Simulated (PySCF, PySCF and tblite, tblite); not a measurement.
**C₄H₈N₂: a scan of pyramidal angle**

Aim: follow energy and NMR parameters of C₄H₈N₂ (`[H]/N=C1\CCNC1`) along pyramidal angle.

Computed with tblite 0.8.0 (tight binding) and PySCF 2.14.0 (DFT, with response routines of our own); each step states its level. Atoms count from 0 throughout.

## (1) The molecule as given

14 atoms, charge 0, multiplicity 1; geometry from: force field or distance geometry start.

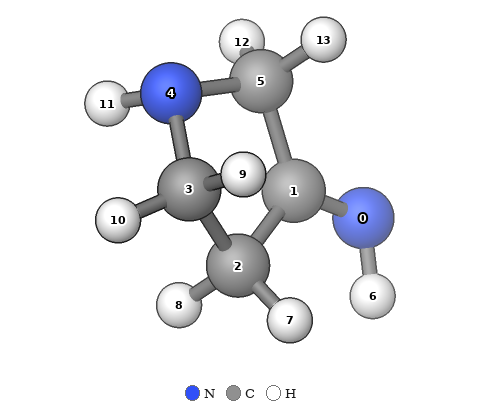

The starting geometry (nitrogen blue, carbon grey, hydrogen white), atoms numbered.

## (2) GFN2-xTB relaxation, start minimum

What the job is given:

```
{"job": {"xc": "GFN2-xTB", "basis": "xTB", "kind": "relax"}, "charge": 0, "multiplicity": 1}
N      2.260300    -0.123300     0.034000
C      0.963800     0.030600     0.003900
C      0.001700    -1.106300    -0.003000
C     -1.289800    -0.334600     0.291900
N     -1.130100     1.000400    -0.274400
C      0.271500     1.363600    -0.017100
H      2.500900    -1.113000     0.040700
H      0.235400    -1.851600     0.751800
H     -0.016000    -1.549000    -1.005400
H     -1.437200    -0.251200     1.388400
H     -2.171900    -0.850300    -0.110000
H     -1.249900     0.928700    -1.292600
H      0.680000     2.007500    -0.788700
H      0.380700     1.848200     0.958200
```

The run is started by

```console
$ OMP_NUM_THREADS=1 python ens_run.py task.json out
```

One launch serves the whole session.

The log of the run:

```text
step      E/eV     max force
  0    -502.08305    4.169
  1    -502.12661    4.152
  2    -502.22258    0.638
  3    -502.23300    0.314
  4    -502.25333    0.338
  5    -502.25866    0.315
  6    -502.26869    0.229
  7    -502.27590    0.260
  8    -502.28237    0.231
  9    -502.28520    0.140
 10    -502.28683    0.095
 11    -502.28826    0.115
 12    -502.28982    0.122
 13    -502.29099    0.085
 14    -502.29166    0.058
 15    -502.29201    0.049
 16    -502.29218    0.033
 17    -502.29225    0.020
 18    -502.29230    0.018
 19    -502.29235    0.024
 20    -502.29242    0.027
 21    -502.29249    0.023
 22    -502.29254    0.017
 23    -502.29259    0.018
 24    -502.29266    0.026
 25    -502.29274    0.027
 26    -502.29283    0.028
 27    -502.29293    0.024
 28    -502.29306    0.034
 29    -502.29324    0.044
 30    -502.29348    0.047
 31    -502.29373    0.047
 32    -502.29396    0.035
 33    -502.29417    0.040
 34    -502.29438    0.045
 35    -502.29453    0.031
 36    -502.29462    0.017
 37    -502.29468    0.018
 38    -502.29472    0.019
 39    -502.29475    0.020
 40    -502.29477    0.019
 41    -502.29479    0.014
 42    -502.29481    0.012
 43    -502.29482    0.011
 44    -502.29483    0.008
 45    -502.29484    0.008
 46    -502.29484    0.008
 47    -502.29485    0.006
 48    -502.29485    0.004
 49    -502.29486    0.005
 50    -502.29486    0.004
 51    -502.29486    0.002
```

The energy fell by 0.212 eV, and the atoms moved 0.09 Å (root mean square).

## (3) Relaxed scan, pyramidal angle

What the job is given:

```
{"job": {"xc": "GFN2-xTB", "basis": "xTB", "coordinate": [["t", [11, 3, 5, 4], 0.3333333333333333], ["t", [3, 5, 11, 4], 0.3333333333333333], ["t", [5, 11, 3, 4], 0.3333333333333333]], "kind": "drive"}, "charge": 0, "multiplicity": 1}
N      2.270906    -0.081679    -0.060046
C      1.020845    -0.012312    -0.010223
C     -0.022772    -1.107592     0.043438
C     -1.325947    -0.325172     0.275422
N     -1.117852     0.999160    -0.298200
C      0.277207     1.304614    -0.010045
H      2.657999    -1.023280    -0.044251
H      0.191062    -1.835523     0.825675
H     -0.041614    -1.632230    -0.916019
H     -1.494783    -0.195846     1.349285
H     -2.203043    -0.802328    -0.160231
H     -1.250950     0.955673    -1.305071
H      0.699798     2.023249    -0.709403
H      0.338466     1.732793     0.997501
```

The log of the run:

```text
point  coordinate     E/eV
  0     37.900     -502.29484
  1     45.200     -502.19735
```

## (4) Relaxed scan, pyramidal angle

job is that of step 3.

The log of the run:

```text
point  coordinate     E/eV
  0     28.200     -502.21610
  1     14.200     -502.06429
  2     -0.300     -502.03507
  3    -14.400     -502.12076
  4    -27.500     -502.24001
  5    -36.900     -502.25220
  6    -44.400     -502.09841
```

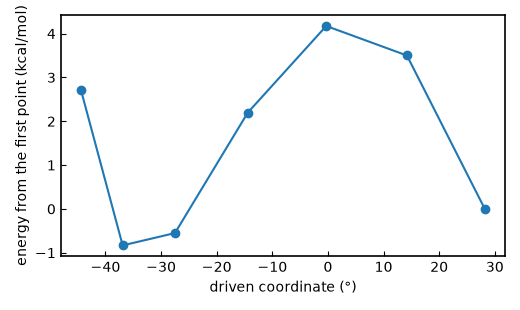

Energy along the scan.

## (5) Shieldings, coordinate held at -44.4: B3LYP/pcSseg-1

What the job is given:

```
{"job": {"kind": "nmr", "xc": "B3LYP", "basis": "pcSseg-1", "every": 1, "pop": false}, "charge": 0, "multiplicity": 1}
N      2.294192    -0.085877     0.121610
C      1.049057    -0.047154    -0.014348
C      0.019580    -1.152226     0.013172
C     -1.284797    -0.369934     0.131953
N     -1.043356     0.829468    -0.697086
C      0.294312     1.237255    -0.221779
H      2.684567    -1.012524     0.280651
H      0.183424    -1.859692     0.825475
H      0.056518    -1.690748    -0.936183
H     -1.469037    -0.115484     1.185731
H     -2.148470    -0.914841    -0.254171
H     -1.657534     1.523928    -0.275407
H      0.785020     1.879331    -0.954857
H      0.265910     1.770993     0.738617
```

The log of the run:

```text
coarse grid: 11432 points
cycle   1  E = -266.5761876283  dE =  7.935e-01  |g| = 5.104e-01  |ddm| = 3.372e+00
cycle   2  E = -266.5083330184  dE =  6.785e-02  |g| = 7.652e-01  |ddm| = 1.455e+00
cycle   3  E = -266.6342702447  dE = -1.259e-01  |g| = 1.427e-01  |ddm| = 8.914e-01
cycle   4  E = -266.6385410139  dE = -4.271e-03  |g| = 4.873e-02  |ddm| = 1.446e-01
cycle   5  E = -266.6390593170  dE = -5.183e-04  |g| = 9.966e-03  |ddm| = 4.967e-02
cycle   6  E = -266.6390747486  dE = -1.543e-05  |g| = 4.902e-03  |ddm| = 1.083e-02
cycle   7  E = -266.6390796141  dE = -4.865e-06  |g| = 4.340e-04  |ddm| = 3.972e-03
final grid: 109792 points
cycle   8  E = -266.6841294980  dE = -3.173e-05  |g| = 6.126e-03  |ddm| = 2.266e-02
cycle   9  E = -266.6841251874  dE =  4.311e-06  |g| = 7.490e-03  |ddm| = 1.257e-02
cycle  10  E = -266.6841388252  dE = -1.364e-05  |g| = 3.337e-04  |ddm| = 6.894e-03
cycle  11  E = -266.6841388296  dE = -4.444e-09  |g| = 2.913e-04  |ddm| = 5.163e-04
cycle  12  E = -266.6841388472  dE = -1.752e-08  |g| = 6.421e-05  |ddm| = 2.768e-04
cycle  13  E = -266.6841388480  dE = -8.238e-10  |g| = 1.747e-05  |ddm| = 6.084e-05
converged SCF energy = -266.6841388480

GIAO shielding tensors (ppm)
atom      isotropic    diamagn.    paramagn.     s11        s22        s33       span
  0 N      -72.309     319.178    -391.487   -384.179    -63.683    230.934    615.113
  1 C       -8.987     253.055    -262.042   -110.226     -7.228     90.494    200.720
  2 C      142.073     250.548    -108.476    121.040    143.408    161.770     40.730
  3 C      126.724     247.616    -120.892    101.871    115.765    162.536     60.665
  4 N      204.353     316.642    -112.289    159.218    190.877    262.964    103.746
  5 C      119.940     247.196    -127.256     99.499    113.812    146.510     47.011
  6 H       21.495      32.241     -10.746     13.321     24.943     26.220     12.899
  7 H       29.924      30.845      -0.921     26.829     28.461     34.481      7.651
  8 H       29.465      30.158      -0.692     25.829     27.925     34.642      8.813
  9 H       28.913      31.151      -2.238     24.121     28.290     34.330     10.210
 10 H       28.464      29.232      -0.768     24.618     26.558     34.216      9.597
 11 H       30.590      31.168      -0.578     22.738     29.056     39.977     17.240
 12 H       28.098      29.029      -0.931     24.478     26.858     32.958      8.480
 13 H       28.407      30.385      -1.978     24.201     27.647     33.372      9.171
```

Run time: 15 s. Hardware: 1 thread of Arm Neoverse V1, shared host; peak memory 0.69 GiB.

Key values: HOMO -6.87 eV, LUMO -0.26 eV; dipole 2.48 D.

The fields below are evaluated on a grid from the run's orbitals.

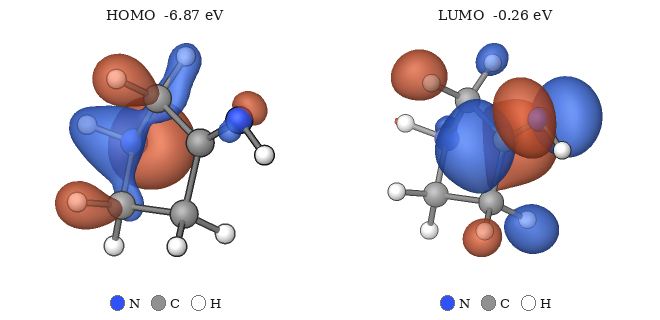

B3LYP/pcSseg-1 orbitals near the gap, drawn at the value that encloses 70 % of each; the two colours are the two signs.

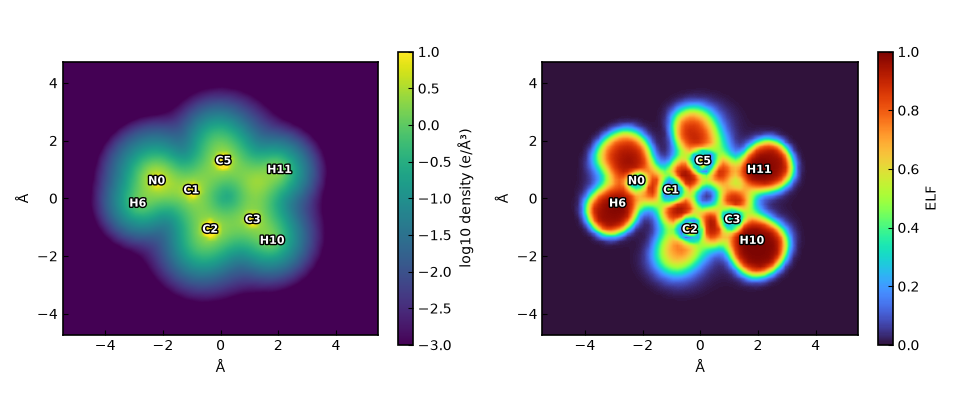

Density (left) and ELF (right) in a plane through or near 8 of the atoms.

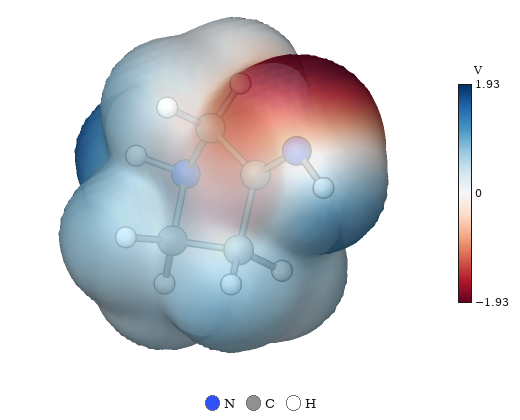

The potential that a unit positive charge feels on the 0.002 e/bohr³ surface, from -1.93 V near N0 to 1.46 V near H11.

## (6) Shieldings, coordinate held at -0.3: B3LYP/pcSseg-1

What the job is given:

```
{"job": {"kind": "nmr", "xc": "B3LYP", "basis": "pcSseg-1", "every": 1, "pop": false}, "charge": 0, "multiplicity": 1}
N      2.298045    -0.097967     0.103170
C      1.049469    -0.022976     0.010844
C      0.019137    -1.129456     0.042524
C     -1.325118    -0.408640     0.181187
N     -1.044866     0.929583    -0.250096
C      0.336439     1.288883    -0.168598
H      2.666376    -1.039122     0.225310
H      0.210267    -1.830734     0.854667
H      0.078565    -1.677304    -0.900911
H     -1.667704    -0.444625     1.232543
H     -2.105236    -0.864117    -0.437336
H     -1.751121     1.557020    -0.571228
H      0.691400     1.796878    -1.073802
H      0.572452     1.943809     0.688950
```

The log of the run:

```text
coarse grid: 11432 points
cycle   1  E = -266.5716701394  dE =  8.532e-01  |g| = 5.239e-01  |ddm| = 3.405e+00
cycle   2  E = -266.4961884123  dE =  7.548e-02  |g| = 7.976e-01  |ddm| = 1.466e+00
cycle   3  E = -266.6324252703  dE = -1.362e-01  |g| = 1.353e-01  |ddm| = 9.061e-01
cycle   4  E = -266.6362813476  dE = -3.856e-03  |g| = 4.738e-02  |ddm| = 1.391e-01
cycle   5  E = -266.6367588504  dE = -4.775e-04  |g| = 1.095e-02  |ddm| = 5.149e-02
cycle   6  E = -266.6367806514  dE = -2.180e-05  |g| = 3.962e-03  |ddm| = 1.200e-02
cycle   7  E = -266.6367837835  dE = -3.132e-06  |g| = 3.198e-04  |ddm| = 3.286e-03
final grid: 109792 points
cycle   8  E = -266.6821211379  dE = -3.038e-05  |g| = 5.832e-03  |ddm| = 2.086e-02
cycle   9  E = -266.6821170419  dE =  4.096e-06  |g| = 7.212e-03  |ddm| = 1.245e-02
cycle  10  E = -266.6821296041  dE = -1.256e-05  |g| = 4.592e-04  |ddm| = 6.794e-03
cycle  11  E = -266.6821296324  dE = -2.827e-08  |g| = 2.617e-04  |ddm| = 5.658e-04
cycle  12  E = -266.6821296451  dE = -1.274e-08  |g| = 7.733e-05  |ddm| = 2.580e-04
cycle  13  E = -266.6821296462  dE = -1.085e-09  |g| = 3.118e-05  |ddm| = 8.192e-05
cycle  14  E = -266.6821296464  dE = -2.076e-10  |g| = 2.599e-06  |ddm| = 2.675e-05
converged SCF energy = -266.6821296464

GIAO shielding tensors (ppm)
atom      isotropic    diamagn.    paramagn.     s11        s22        s33       span
  0 N      -72.938     319.294    -392.232   -387.286    -62.837    231.308    618.594
  1 C      -10.374     253.115    -263.489   -111.040     -6.599     86.518    197.557
  2 C      142.467     251.207    -108.740    117.627    145.886    163.889     46.262
  3 C      132.647     242.869    -110.222    105.927    126.244    165.770     59.843
  4 N      241.209     323.462     -82.253    147.424    255.716    320.486    173.062
  5 C      126.628     243.026    -116.398    110.467    119.727    149.691     39.224
  6 H       21.440      32.366     -10.926     12.964     24.996     26.358     13.394
  7 H       29.808      30.766      -0.958     26.549     28.467     34.410      7.861
  8 H       29.204      30.419      -1.215     25.447     28.129     34.035      8.588
  9 H       27.995      28.897      -0.901     22.453     26.817     34.716     12.263
 10 H       28.193      28.692      -0.498     24.281     26.409     33.890      9.609
 11 H       31.953      32.612      -0.659     22.213     30.620     43.027     20.814
 12 H       27.755      28.633      -0.878     23.614     26.594     33.058      9.444
 13 H       27.742      28.354      -0.611     22.890     26.786     33.550     10.660
```

It took 11 s on 1 thread of Arm Neoverse V1, shared host; peak memory 0.71 GiB.

This run: HOMO -5.58 eV, LUMO -0.15 eV; dipole 2.36 D.

## (7) Shieldings, coordinate held at 45.2: B3LYP/pcSseg-1

What the job is given:

```
{"job": {"kind": "nmr", "xc": "B3LYP", "basis": "pcSseg-1", "every": 1, "pop": false}, "charge": 0, "multiplicity": 1}
N      2.258837    -0.065690    -0.081742
C      1.009196    -0.000729    -0.019265
C     -0.033860    -1.093760     0.029371
C     -1.323725    -0.308625     0.287070
N     -1.145331     1.023421    -0.317832
C      0.263664     1.309241     0.001704
H      2.649291    -1.005926    -0.080923
H      0.182061    -1.834448     0.798854
H     -0.065645    -1.605634    -0.937101
H     -1.469370    -0.170236     1.363118
H     -2.213818    -0.787948    -0.120782
H     -1.083871     0.789552    -1.311326
H      0.690524     2.044939    -0.678224
H      0.315273     1.721588     1.016270
```

The log of the run:

```text
coarse grid: 11432 points
cycle   1  E = -266.5779213023  dE =  7.924e-01  |g| = 5.096e-01  |ddm| = 3.365e+00
cycle   2  E = -266.5091412594  dE =  6.878e-02  |g| = 7.702e-01  |ddm| = 1.433e+00
cycle   3  E = -266.6351088752  dE = -1.260e-01  |g| = 1.491e-01  |ddm| = 8.771e-01
cycle   4  E = -266.6399204329  dE = -4.812e-03  |g| = 4.646e-02  |ddm| = 1.491e-01
cycle   5  E = -266.6403951615  dE = -4.747e-04  |g| = 9.091e-03  |ddm| = 4.695e-02
cycle   6  E = -266.6404072271  dE = -1.207e-05  |g| = 4.914e-03  |ddm| = 1.106e-02
cycle   7  E = -266.6404122591  dE = -5.032e-06  |g| = 4.165e-04  |ddm| = 4.536e-03
final grid: 109792 points
cycle   8  E = -266.6857254324  dE = -3.371e-05  |g| = 6.013e-03  |ddm| = 2.312e-02
cycle   9  E = -266.6857218802  dE =  3.552e-06  |g| = 7.191e-03  |ddm| = 1.202e-02
cycle  10  E = -266.6857344400  dE = -1.256e-05  |g| = 2.990e-04  |ddm| = 6.499e-03
cycle  11  E = -266.6857344518  dE = -1.180e-08  |g| = 1.742e-04  |ddm| = 4.001e-04
cycle  12  E = -266.6857344570  dE = -5.151e-09  |g| = 7.952e-05  |ddm| = 1.895e-04
cycle  13  E = -266.6857344582  dE = -1.235e-09  |g| = 2.259e-05  |ddm| = 7.621e-05
cycle  14  E = -266.6857344583  dE = -1.147e-10  |g| = 2.808e-06  |ddm| = 1.775e-05
converged SCF energy = -266.6857344583

GIAO shielding tensors (ppm)
atom      isotropic    diamagn.    paramagn.     s11        s22        s33       span
  0 N      -74.362     320.224    -394.586   -392.723    -64.003    233.640    626.364
  1 C      -10.397     254.582    -264.979   -105.628    -11.254     85.691    191.319
  2 C      140.678     252.841    -112.163    119.622    143.203    159.207     39.585
  3 C      127.190     246.461    -119.272     91.893    127.230    162.445     70.551
  4 N      189.003     319.610    -130.607    165.938    188.962    212.108     46.170
  5 C      119.435     246.553    -127.118     92.702    121.091    144.513     51.811
  6 H       21.316      32.760     -11.443     13.084     24.624     26.242     13.158
  7 H       29.707      31.231      -1.524     26.442     28.271     34.410      7.968
  8 H       29.853      31.519      -1.665     26.318     28.542     34.700      8.382
  9 H       28.896      30.063      -1.167     24.115     28.069     34.506     10.391
 10 H       28.637      29.535      -0.898     24.441     27.212     34.258      9.817
 11 H       31.027      33.045      -2.018     23.998     30.289     38.793     14.795
 12 H       28.412      29.625      -1.213     25.001     27.248     32.987      7.986
 13 H       28.503      29.308      -0.805     24.659     27.349     33.502      8.844
```

It took 12 s on 1 thread of Arm Neoverse V1, shared host; peak memory 0.71 GiB.

Key values: HOMO -6.56 eV, LUMO -0.30 eV; dipole 2.52 D.

(Continued in part 2 of 4.)
